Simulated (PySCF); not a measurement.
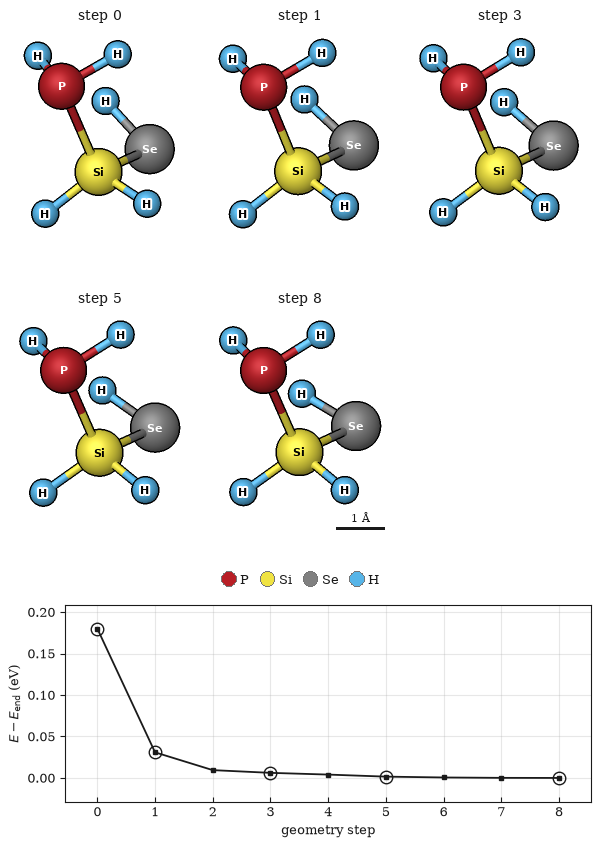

Frames of a relaxation of SiPH5Se, marked on the history of the run. A ball-and-stick model, seen from a free direction.

The start comes from GFN2-xTB. Its atoms were then displaced at random by about 0.01 Å.

Level of theory: PySCF, PBE0-D3(BJ)/def2-SVP geometry optimisation, gas phase. 

**Describe the path.**

The energy falls by 0.180 eV in 8 geometry steps. The atom that moves furthest after the best rigid fit is an H atom (0.25 Å). By element the largest moves are H 0.25 Å, Se 0.21 Å, P 0.10 Å, Si 0.07 Å. Among the contacts that change: H–P 1.357 → 1.430 Å, H–Se 1.439 → 1.472 Å, H–Si 1.462 → 1.494 Å, Se–Si 2.307 → 2.287 Å. Among the angles between lasting bonds that change: Se–Si–H 107.5° → 111.0°, H–Si–H 112.3° → 109.5°, Si–P–H 95.8° → 93.2°. Among other motions, groups turn about Se–Si by about 20°. From step 0 to 1: an H atom moves most (0.15 Å), energy −0.149 eV. From step 1 to 3: an H atom moves most (0.07 Å), energy −0.025 eV. From step 3 to 5: an H atom moves most (0.14 Å), energy −0.005 eV. From step 5 to 8: an H atom moves most (0.08 Å), energy −0.002 eV.

```tsv
step	E − E(0), eV
0	0.0000
1	-0.1492
2	-0.1706
3	-0.1739
4	-0.1760
5	-0.1785
6	-0.1795
7	-0.1800
8	-0.1801
```

Cost: the PBE0-D3(BJ)/def2-SVP geometry optimisation behind this (8 atoms in its input) took 26 s of wall time on one thread of Intel Xeon at 2.6 GHz, with a peak memory of 0.4 GiB. The host was shared with other jobs.
